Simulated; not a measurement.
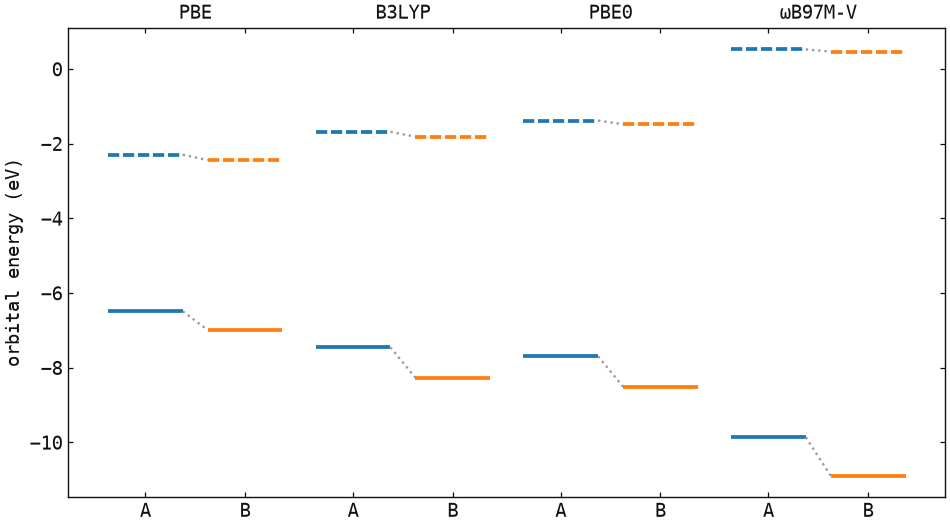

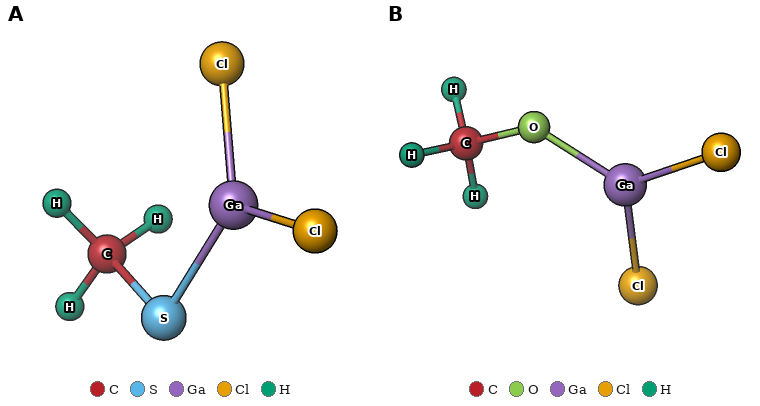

One change: A, CH₃Cl₂GaS (SMILES C[S][Ga]([Cl])[Cl]), becomes B, CH₃Cl₂GaO (SMILES C[O][Ga]([Cl])[Cl]). CH₃S (bound through S) on Ga is replaced by CH₃O (bound through O). HOMO (solid) and LUMO (dashed) computed in def2-TZVPP at PBE0-D4/def2-TZVP geometries, both minima by their frequencies, gas phase. Empty levels above zero depend strongly on the basis.

What does the change do to HOMO and LUMO?

PBE: the HOMO falls by 0.50 eV, the LUMO falls by 0.15 eV, and the separation goes from 4.20 to 4.55 eV. B3LYP: the HOMO falls by 0.81 eV, the LUMO falls by 0.13 eV, and the separation goes from 5.77 to 6.46 eV. PBE0: the HOMO falls by 0.82 eV, the LUMO falls by 0.10 eV, and the separation goes from 6.31 to 7.03 eV. ωB97M-V: the HOMO falls by 1.03 eV, the LUMO falls by 0.06 eV, and the separation goes from 10.39 to 11.36 eV.

Do the functionals agree on the effect?

They agree on the direction for both levels; the HOMO shift lies between −1.03 and −0.50 eV and the LUMO shift between −0.15 and −0.06 eV, while the separations themselves differ by up to 6.8 eV between functionals.

Caveats: one conformer of each flexible molecule.
